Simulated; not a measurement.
# Dielectric response of MgO (001) films, part 3 of 6

How well do thin rocksalt MgO (001) films screen a perpendicular field?

Plane-wave DFT, PBEsol, built-in PAW (the session's first sound run).

So far. Step 8 (Relaxing in the field, 6 atoms, field -0.05 V/Å): The dipole is -0.0166 e·Å, and the gap on the mesh 3.547 eV. Step 9 (Response with the atoms relaxed, 6 atoms, units 3): The induced dipole is that of a conductor 6.78 Å thick.

**10. Relaxing the film, 8 atoms, units 4**

This step: plane-wave DFT, PBEsol, built-in PAW.

System of this step: MgO (001), 4 units. The cell holds 8 atoms: 4 Mg and 4 O. Its edges and angles: a = 2.977 Å, b = 2.977 Å, c = 24.315 Å, α = 90.0°, β = 90.0°, γ = 90.0°. It derives from MgO (rocksalt MgO). Vacuum lies along c.

The next thickness, treated alike, so that differences show the interior and the faces cancel.

The input, input.yaml:

```yaml
crystal:
  lattice:
    - [2.97691955, 0.0, 0.0]
    - [0.0, 2.97691955, 0.0]
    - [0.0, 0.0, 24.315]
  atoms:
    - { symbol: Mg, position: [0.5, 0.5, 0.3701418877] }
    - { symbol: O, position: [0.0, 0.0, 0.3701418877] }
    - { symbol: Mg, position: [0.0, 0.0, 0.4567139626] }
    - { symbol: O, position: [0.5, 0.5, 0.4567139626] }
    - { symbol: Mg, position: [0.5, 0.5, 0.5432860374] }
    - { symbol: O, position: [0.0, 0.0, 0.5432860374] }
    - { symbol: Mg, position: [0.0, 0.0, 0.6298581123] }
    - { symbol: O, position: [0.5, 0.5, 0.6298581123] }
kpoints:
  mp_grid: { grid: [10, 10, 1] }
hamiltonian:
  xc: pbesol
scf:
  occupations: { method: fixed }
  convergence: { dr2_threshold: 1.0e-09 }
efield:
  axis: 3
  dipole_correction: true
  ramp_position: 0.97
  ramp_width: 0.06
relax:
  f_tol: 0.003
  max_steps: 100
output:
  write_potential: true
  write_density: true
  volumetric_format: npy
```

Command:

```console
dft run input.yaml --threads 4 --pin off --max-ram 16384MiB --backend cpu --events-out ev --progress --plain --runs-dir out
```

Numbers of over 12 decimals in the logs are rounded to 6 here.

The program printed:

```text
[...]
Crystal: 8 atoms, lattice volume = 215.481 Å³
Basis set: ecut = 420 eV, 4069 PW (Γ), exchange–correlation on 40×40×360 points (8 copies of the dense FFT grid, shifted against one another)
Bands: 40, of which v1, the nominal top of the filled ones, is band 32 counted from 1 (31 counted from 0)
Symmetry: 8 space group operations
k-points: 21 of 100
[...]
atoms:
    - { symbol: Mg, position: [0.5, 0.5, 0.370885] }
    - { symbol: O, position: [0, 0.0, 0.368950] }
    - { symbol: Mg, position: [0, 0.0, 0.456447] }
    - { symbol: O, position: [0.5, 0.5, 0.456829] }
    - { symbol: Mg, position: [0.5, 0.5, 0.543553] }
    - { symbol: O, position: [0, 0.0, 0.543171] }
    - { symbol: Mg, position: [0, 0.0, 0.629115] }
    - { symbol: O, position: [0.5, 0.5, 0.631050] }
[key lines of the parts left out:]
SCF converged after 7 iterations
Free energy (F): -9902.366365 eV
Fermi energy:    -0.659952 eV
Dipole field:    D = 0.000000 V/Å  (p = 0.000000 e·Å, saw-weighted, corrected)
Work function:   Φ+ = 5.2706 eV   Φ− = 5.2706 eV
```

The job ended after 14 s (4 threads of Arm Neoverse V2, shared host; peak memory 0.45 GiB).

The steps of the relaxation:

```csv
step,energy less that of the first step (eV),largest force component (eV/Å)
1,0.0000,0.4436
2,-0.0188,0.1287
3,-0.0203,0.0184
4,-0.0203,0.0018
```

Forces are held to the 8 operations that the run works with; a distortion that breaks them can't arise in this run.

The atoms that moved most (Å):

```csv
atom,dx,dy,dz,length
O8,0.000,0.000,0.029,0.029
O2,0.000,0.000,-0.029,0.029
Mg1,0.000,0.000,0.018,0.018
Mg7,0.000,0.000,-0.018,0.018
Mg3,0.000,0.000,-0.006,0.006
Mg5,0.000,0.000,0.006,0.006
```

The relaxation took 4 steps and lowered the energy by 0.020 eV; the largest force on the free atoms ends at 0.0018 eV/Å.

The gap is 3.64 eV, with the valence edge 5.27 eV and the conduction edge 1.63 eV under the upper vacuum level.

**11. The relaxed film, single point, 8 atoms, units 4**

The next thickness, treated alike, so that differences show the interior and the faces cancel.

input.yaml, the sections that differ from step 10:

```yaml
crystal:
  lattice:
    - [2.97691955, 0.0, 0.0]
    - [0.0, 2.97691955, 0.0]
    - [0.0, 0.0, 24.315]
  atoms:
    - { symbol: Mg, position: [0.5, 0.5, 0.370884798] }
    - { symbol: O, position: [0.0, 0.0, 0.3689497338] }
    - { symbol: Mg, position: [0.0, 0.0, 0.45644666] }
    - { symbol: O, position: [0.5, 0.5, 0.4568292067] }
    - { symbol: Mg, position: [0.5, 0.5, 0.5435533398] }
    - { symbol: O, position: [0.0, 0.0, 0.5431707931] }
    - { symbol: Mg, position: [0.0, 0.0, 0.6291152021] }
    - { symbol: O, position: [0.5, 0.5, 0.6310502663] }
output:
  eigenvalues: true
  write_potential: true
  write_density: true
  volumetric_format: npy
  elf: true
# kpoints, hamiltonian, scf, efield: as in step 10
# relax: removed
```

The program printed:

```text
[...]
Crystal: 8 atoms, lattice volume = 215.481 Å³
Basis set: ecut = 420 eV, 4069 PW (Γ)
Bands: 40, of which v1, the nominal top of the filled ones, is band 32 counted from 1 (31 counted from 0)
Symmetry: 8 space group operations
k-points: 21 of 100
[...]
k-point 1: bands = [... 28 lower, -1.0542, -0.8661, -0.8190, -0.6787, 3.2856, 3.4900, 4.7625, 5.2932, ... 4 higher]
  k-point 2: bands = [... 28 lower, -1.2289, -0.8956, -0.8709, -0.7328, 3.9237, 3.9672, 5.3237, 5.8207, ... 4 higher]
  k-point 20: bands = [... 28 lower, -2.2441, -2.2441, -1.2294, -1.2294, 7.9499, 7.9499, 8.7484, 8.7484, ... 4 higher]
[key lines of the parts left out:]
SCF converged after 10 iterations
Free energy (F): -9902.366371 eV
Fermi energy:    -0.659918 eV
Dipole field:    D = -0.000000 V/Å  (p = -0.000000 e·Å, saw-weighted, corrected)
Work function:   Φ+ = 5.2705 eV   Φ− = 5.2705 eV
```

Run time: 5.4 s. Hardware: 4 threads; peak memory 0.46 GiB.

The gap is 3.65 eV, with the valence edge 5.27 eV and the conduction edge 1.62 eV under the upper vacuum level.

**12. Single point, 8 atoms, units 4, field 0.05 V/Å**

input.yaml, as its differences from that of step 11:

```diff
@@ -20,3 +20,3 @@
   occupations: { method: fixed }
-  convergence: { dr2_threshold: 1.0e-09 }
+  convergence: { dr2_threshold: 1.0e-10 }
 efield:
@@ -26,4 +26,4 @@
   ramp_width: 0.06
+  amplitude: 0.05
 output:
-  eigenvalues: true
   write_potential: true
@@ -31,2 +31 @@
   volumetric_format: npy
-  elf: true
```

The program printed:

```text
[...]
Crystal: 8 atoms, lattice volume = 215.481 Å³
Basis set: ecut = 420 eV, 4069 PW (Γ)
Bands: 40, of which v1, the nominal top of the filled ones, is band 32 counted from 1 (31 counted from 0)
Symmetry: 8 space group operations
k-points: 21 of 100
[...]
k-point 0: bands = [... 28 lower, -0.8698, -0.8698, -0.6540, -0.6540, 2.9638, 3.3285, 4.4850, 5.1582, ... 4 higher]
  k-point 1: bands = [... 28 lower, -1.0533, -0.8717, -0.8165, -0.6721, 3.2502, 3.5217, 4.6824, 5.3550, ... 4 higher]
  k-point 2: bands = [... 28 lower, -1.2296, -0.8937, -0.8794, -0.7233, 3.8437, 4.0440, 5.2364, 5.8898, ... 4 higher]
  k-point 20: bands = [... 28 lower, -2.2427, -2.2427, -1.2757, -1.1832, 7.8871, 8.0120, 8.7470, 8.7470, ... 4 higher]
[key lines of the parts left out:]
SCF converged after 13 iterations
Free energy (F): -9902.366789 eV
Fermi energy:    -0.653984 eV
Dipole field:    D = 0.014044 V/Å  (p = 0.016724 e·Å, saw-weighted, corrected)
```

It took 5.9 s on 4 threads; peak memory 0.44 GiB.

The dipole is 0.0167 e·Å, and the gap on the mesh 3.618 eV.

**13. Single point, 8 atoms, units 4, field -0.05 V/Å**

input.yaml, as its differences from that of step 12:

```diff
@@ -26,3 +26,3 @@
   ramp_width: 0.06
-  amplitude: 0.05
+  amplitude: -0.05
 output:
```

The program printed:

```text
[...]
Crystal: 8 atoms, lattice volume = 215.481 Å³
Basis set: ecut = 420 eV, 4069 PW (Γ)
Bands: 40, of which v1, the nominal top of the filled ones, is band 32 counted from 1 (31 counted from 0)
Symmetry: 8 space group operations
k-points: 21 of 100
[...]
k-point 0: bands = [... 28 lower, -0.8698, -0.8698, -0.6540, -0.6540, 2.9638, 3.3285, 4.4850, 5.1582, ... 4 higher]
  k-point 1: bands = [... 28 lower, -1.0533, -0.8717, -0.8165, -0.6721, 3.2502, 3.5217, 4.6824, 5.3550, ... 4 higher]
  k-point 2: bands = [... 28 lower, -1.2296, -0.8937, -0.8794, -0.7233, 3.8437, 4.0440, 5.2364, 5.8898, ... 4 higher]
  k-point 20: bands = [... 28 lower, -2.2427, -2.2427, -1.2757, -1.1832, 7.8871, 8.0120, 8.7470, 8.7470, ... 4 higher]
[key lines of the parts left out:]
SCF converged after 13 iterations
Free energy (F): -9902.366789 eV
Fermi energy:    -0.653984 eV
Dipole field:    D = -0.014044 V/Å  (p = -0.016724 e·Å, saw-weighted, corrected)
```

Wall time 6 s (4 threads); peak memory 0.47 GiB.

The dipole is -0.0167 e·Å, and the gap on the mesh 3.618 eV.

**14. Response with the atoms held, 8 atoms, units 4**

This step: plane-wave DFT, PBEsol, built-in PAW; response to a field along the normal, atoms held.

Local field over the applied field, running mean. From the potentials at -0.05 and 0.05 V/Å; running mean over 2.105 Å, taken twice. Local field over applied field against z:

```csv
z (Å),local field over applied field
6,0.944
8,0.481
10,0.271
12,0.305
14,0.280
16,0.402
18,0.906
20,0.998
```

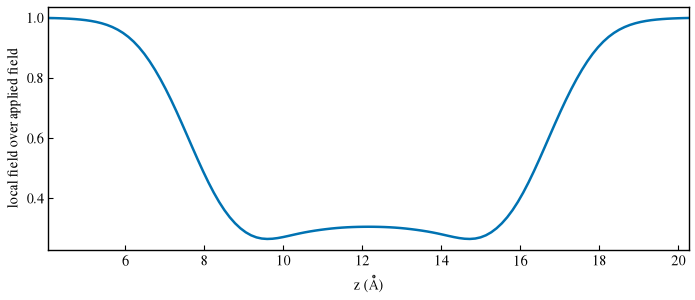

Local field over applied field, plotted against z.

The induced dipole is that of a conductor 6.83 Å thick.

**15. Relaxing the film, 10 atoms, units 5**

This step: plane-wave DFT, PBEsol, built-in PAW.

System of this step: MgO (001), 5 units. The cell holds 10 atoms: 5 Mg and 5 O. Cell: a = 2.977 Å, b = 2.977 Å, c = 26.420 Å, α = 90.0°, β = 90.0°, γ = 90.0°. It derives from MgO (rocksalt MgO). Vacuum lies along c.

The next thickness, treated alike, so that differences show the interior and the faces cancel.

The input, input.yaml:

```yaml
crystal:
  lattice:
    - [2.97691955, 0.0, 0.0]
    - [0.0, 2.97691955, 0.0]
    - [0.0, 0.0, 26.42]
  atoms:
    - { symbol: Mg, position: [0.5, 0.5, 0.340651022] }
    - { symbol: O, position: [0.0, 0.0, 0.340651022] }
    - { symbol: Mg, position: [0.0, 0.0, 0.420325511] }
    - { symbol: O, position: [0.5, 0.5, 0.420325511] }
    - { symbol: Mg, position: [0.5, 0.5, 0.5] }
    - { symbol: O, position: [0.0, 0.0, 0.5] }
    - { symbol: Mg, position: [0.0, 0.0, 0.579674489] }
    - { symbol: O, position: [0.5, 0.5, 0.579674489] }
    - { symbol: Mg, position: [0.5, 0.5, 0.659348978] }
    - { symbol: O, position: [0.0, 0.0, 0.659348978] }
kpoints:
  mp_grid: { grid: [10, 10, 1] }
hamiltonian:
  xc: pbesol
scf:
  occupations: { method: fixed }
  convergence: { dr2_threshold: 1.0e-09 }
efield:
  axis: 3
  dipole_correction: true
  ramp_position: 0.97
  ramp_width: 0.06
relax:
  f_tol: 0.003
  max_steps: 100
output:
  write_potential: true
  write_density: true
  volumetric_format: npy
```

The program printed:

```text
[...]
Crystal: 10 atoms, lattice volume = 234.135 Å³
Basis set: ecut = 420 eV, 4453 PW (Γ), exchange–correlation on 40×40×360 points (8 copies of the dense FFT grid, shifted against one another)
Bands: 50, of which v1, the nominal top of the filled ones, is band 40 counted from 1 (39 counted from 0)
Symmetry: 8 space group operations
k-points: 21 of 100
[...]
- { symbol: O, position: [0, 0.0, 0.339493] }
    - { symbol: Mg, position: [0, 0.0, 0.420051] }
    - { symbol: O, position: [0.5, 0.5, 0.420343] }
    - { symbol: Mg, position: [0.5, 0.5, 0.500000] }
    - { symbol: O, position: [0, 0.0, 0.500000] }
    - { symbol: Mg, position: [0, 0.0, 0.579949] }
    - { symbol: O, position: [0.5, 0.5, 0.579657] }
    - { symbol: Mg, position: [0.5, 0.5, 0.658741] }
    - { symbol: O, position: [0, 0.0, 0.660507] }
[key lines of the parts left out:]
SCF converged after 7 iterations
Free energy (F): -12378.237561 eV
Fermi energy:    0.035696 eV
Dipole field:    D = 0.000000 V/Å  (p = 0.000000 e·Å, saw-weighted, corrected)
Work function:   Φ+ = 5.2654 eV   Φ− = 5.2655 eV
```

Elapsed: 17 s, on 4 threads; peak memory 0.52 GiB.

Relaxation path:

```csv
step,energy less that of the first step (eV),largest force component (eV/Å)
1,0.0000,0.4434
2,-0.0193,0.0806
3,-0.0201,0.0212
4,-0.0202,0.0010
```

The run keeps the 8 symmetry operations that it works with, so distortions that break them were not tested.

The atoms that moved most (Å):

```csv
atom,dx,dy,dz,length
O2,0.000,0.000,-0.031,0.031
O10,0.000,0.000,0.031,0.031
Mg1,0.000,0.000,0.016,0.016
Mg9,0.000,0.000,-0.016,0.016
Mg7,0.000,0.000,0.007,0.007
Mg3,0.000,0.000,-0.007,0.007
```

The relaxation took 4 steps and lowered the energy by 0.020 eV; the largest force on the free atoms ends at 0.0010 eV/Å.

The gap is 3.70 eV, with the valence edge 5.27 eV and the conduction edge 1.57 eV under the upper vacuum level.

**16. Single point on the relaxed film, 10 atoms, units 5**

The next thickness, treated alike, so that differences show the interior and the faces cancel.

input.yaml, the sections that differ from step 15:

```yaml
crystal:
  lattice:
    - [2.97691955, 0.0, 0.0]
    - [0.0, 2.97691955, 0.0]
    - [0.0, 0.0, 26.42]
  atoms:
    - { symbol: Mg, position: [0.5, 0.5, 0.341258854] }
    - { symbol: O, position: [0.0, 0.0, 0.3394926225] }
    - { symbol: Mg, position: [0.0, 0.0, 0.4200513113] }
    - { symbol: O, position: [0.5, 0.5, 0.4203425703] }
    - { symbol: Mg, position: [0.5, 0.5, 0.5] }
    - { symbol: O, position: [0.0, 0.0, 0.5] }
    - { symbol: Mg, position: [0.0, 0.0, 0.5799486887] }
    - { symbol: O, position: [0.5, 0.5, 0.5796574298] }
    - { symbol: Mg, position: [0.5, 0.5, 0.658741146] }
    - { symbol: O, position: [0.0, 0.0, 0.6605073774] }
output:
  eigenvalues: true
  write_potential: true
  write_density: true
  volumetric_format: npy
# kpoints, hamiltonian, scf, efield: as in step 15
# relax: removed
```

The program printed:

```text
[...]
Crystal: 10 atoms, lattice volume = 234.135 Å³
Basis set: ecut = 420 eV, 4453 PW (Γ)
Bands: 50, of which v1, the nominal top of the filled ones, is band 40 counted from 1 (39 counted from 0)
Symmetry: 8 space group operations
k-points: 21 of 100
[...]
k-point 1: bands = [... 36 lower, -0.3317, -0.1140, -0.0765, 0.0146, 4.0184, 4.1228, 5.4379, 5.9291, ... 6 higher]
  k-point 2: bands = [... 36 lower, -0.3626, -0.2000, -0.1344, -0.0453, 4.6266, 4.6403, 6.0143, 6.4793, ... 6 higher]
  k-point 20: bands = [... 36 lower, -1.4928, -1.4669, -0.5510, -0.5218, 8.6131, 8.6715, 9.3282, 9.3282, ... 6 higher]
[key lines of the parts left out:]
SCF converged after 10 iterations
Free energy (F): -12378.237518 eV
Fermi energy:    0.035568 eV
Dipole field:    D = -0.000000 V/Å  (p = -0.000000 e·Å, saw-weighted, corrected)
Work function:   Φ+ = 5.2656 eV   Φ− = 5.2656 eV
```

Elapsed: 6.7 s, on 4 threads; peak memory 0.61 GiB; 26 s of CPU time.

The gap is 3.70 eV, with the valence edge 5.27 eV and the conduction edge 1.57 eV under the upper vacuum level.

**17. Single point, 10 atoms, units 5, field 0.05 V/Å**

input.yaml, as its differences from that of step 16:

```diff
@@ -22,3 +22,3 @@
   occupations: { method: fixed }
-  convergence: { dr2_threshold: 1.0e-09 }
+  convergence: { dr2_threshold: 1.0e-10 }
 efield:
@@ -28,4 +28,4 @@
   ramp_width: 0.06
+  amplitude: 0.05
 output:
-  eigenvalues: true
   write_potential: true
```

The program printed:

```text
[...]
Crystal: 10 atoms, lattice volume = 234.135 Å³
Basis set: ecut = 420 eV, 4453 PW (Γ)
Bands: 50, of which v1, the nominal top of the filled ones, is band 40 counted from 1 (39 counted from 0)
Symmetry: 8 space group operations
k-points: 21 of 100
[...]
k-point 0: bands = [... 36 lower, -0.1173, -0.1173, 0.0488, 0.0488, 3.6865, 3.9594, 5.1417, 5.6839, ... 6 higher]
  k-point 1: bands = [... 36 lower, -0.3288, -0.1256, -0.0718, 0.0295, 3.9511, 4.1865, 5.3510, 5.9157, ... 6 higher]
  k-point 2: bands = [... 36 lower, -0.3660, -0.1940, -0.1529, -0.0237, 4.5175, 4.7462, 5.9168, 6.5454, ... 6 higher]
  k-point 20: bands = [... 36 lower, -1.4899, -1.4623, -0.6006, -0.4724, 8.5580, 8.7260, 9.3259, 9.3259, ... 6 higher]
[key lines of the parts left out:]
SCF converged after 13 iterations
Free energy (F): -12378.238026 eV
Fermi energy:    0.048808 eV
Dipole field:    D = 0.015690 V/Å  (p = 0.020301 e·Å, saw-weighted, corrected)
```

Elapsed: 7.9 s, on 4 threads; peak memory 0.57 GiB; 30 s of CPU time.

The dipole is 0.0203 e·Å, and the gap on the mesh 3.638 eV.

**18. Atoms held, 10 atoms, units 5, field -0.05 V/Å**

input.yaml, as its differences from that of step 17:

```diff
@@ -28,3 +28,3 @@
   ramp_width: 0.06
-  amplitude: 0.05
+  amplitude: -0.05
 output:
```

The program printed:

```text
[...]
Crystal: 10 atoms, lattice volume = 234.135 Å³
Basis set: ecut = 420 eV, 4453 PW (Γ)
Bands: 50, of which v1, the nominal top of the filled ones, is band 40 counted from 1 (39 counted from 0)
Symmetry: 8 space group operations
k-points: 21 of 100
[...]
k-point 0: bands = [... 36 lower, -0.1173, -0.1173, 0.0488, 0.0488, 3.6865, 3.9594, 5.1417, 5.6839, ... 6 higher]
  k-point 1: bands = [... 36 lower, -0.3288, -0.1256, -0.0718, 0.0295, 3.9511, 4.1865, 5.3510, 5.9157, ... 6 higher]
  k-point 2: bands = [... 36 lower, -0.3660, -0.1940, -0.1529, -0.0237, 4.5175, 4.7462, 5.9168, 6.5454, ... 6 higher]
  k-point 20: bands = [... 36 lower, -1.4899, -1.4623, -0.6006, -0.4724, 8.5580, 8.7260, 9.3259, 9.3259, ... 6 higher]
[key lines of the parts left out:]
SCF converged after 13 iterations
Free energy (F): -12378.238026 eV
Fermi energy:    0.048808 eV
Dipole field:    D = -0.015690 V/Å  (p = -0.020301 e·Å, saw-weighted, corrected)
```

Elapsed: 7.9 s, on 4 threads; peak memory 0.51 GiB; 30 s of CPU time.

The dipole is -0.0203 e·Å, and the gap on the mesh 3.638 eV.

**19. Response with the atoms held, 10 atoms, units 5**

This step: plane-wave DFT, PBEsol, built-in PAW; response to a field along the normal, atoms held.

Local field over the applied field, running mean. From the potentials at -0.05 and 0.05 V/Å; running mean over 2.105 Å, taken twice. Table of local field over applied field by z:

```csv
z (Å),local field over applied field
5,0.992
6,0.944
7,0.768
8,0.481
9,0.292
10,0.271
11,0.296
12,0.306
13,0.306
14,0.306
15,0.302
16,0.284
17,0.267
18,0.378
19,0.652
20,0.889
21,0.980
22,0.997
```

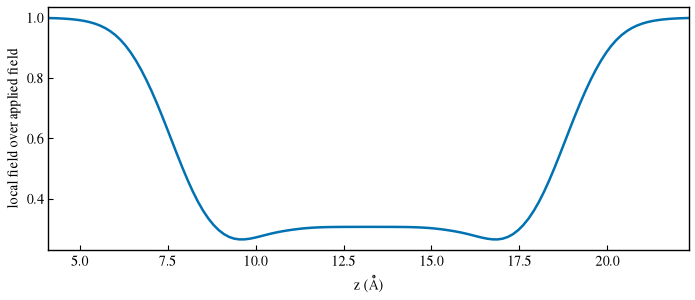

Local field over applied field against z.

The induced dipole is that of a conductor 8.29 Å thick.

**20. Relaxing in the field, 10 atoms, units 5, field 0.05 V/Å**

This step: plane-wave DFT, PBEsol, built-in PAW.

The same pair of relaxations in the field for this thickness.

input.yaml, as its differences from that of step 18:

```diff
@@ -28,3 +28,6 @@
   ramp_width: 0.06
-  amplitude: -0.05
+  amplitude: 0.05
+relax:
+  f_tol: 0.0006
+  max_steps: 70
 output:
```

The program printed:

```text
[...]
Crystal: 10 atoms, lattice volume = 234.135 Å³
Basis set: ecut = 420 eV, 4453 PW (Γ), exchange–correlation on 40×40×360 points (8 copies of the dense FFT grid, shifted against one another)
Bands: 50, of which v1, the nominal top of the filled ones, is band 40 counted from 1 (39 counted from 0)
Symmetry: 8 space group operations
k-points: 21 of 100
[...]
- { symbol: Mg, position: [0.5, 0.5, 0.341280] }
    - { symbol: O, position: [0, 0.0, 0.339424] }
    - { symbol: Mg, position: [0, 0.0, 0.420073] }
    - { symbol: O, position: [0.5, 0.5, 0.420303] }
    - { symbol: Mg, position: [0.5, 0.5, 0.500037] }
    - { symbol: O, position: [0, 0.0, 0.499967] }
    - { symbol: Mg, position: [0, 0.0, 0.579996] }
    - { symbol: O, position: [0.5, 0.5, 0.579640] }
    - { symbol: Mg, position: [0.5, 0.5, 0.658802] }
    - { symbol: O, position: [0, 0.0, 0.660477] }
[key lines of the parts left out:]
SCF converged after 5 iterations
Free energy (F): -12378.238210 eV
Fermi energy:    0.036772 eV
Dipole field:    D = 0.020036 V/Å  (p = 0.025925 e·Å, saw-weighted, corrected)
```

The job ended after 16 s (4 threads; peak memory 0.52 GiB; 63 s of CPU time).

Hardly anything moved in the relaxation; the energy changed by under 0.2 meV an atom.

The relaxation took 4 steps and lowered the energy by 1.4e-4 eV; the largest force on the free atoms ends at 2.4e-4 eV/Å.

The dipole is 0.0259 e·Å, and the gap on the mesh 3.682 eV.

(Continued in part 4 of 6.)

[Logs are printed without paths, hosts, clocks, repeated set-up lines and the standing remarks that a program may print on its own settings, such as how far it seeks lower states.]

[Hosts, paths, dates, database ids (printed as entryN), source tags and the programs' standing remarks are cut or masked in the printed files.]

[Maps of the electrostatic potential energy from the program leave out the sawtooth potential of an applied field or a dipole correction, so their vacuum need not be flat; planar profiles and work functions include it.]
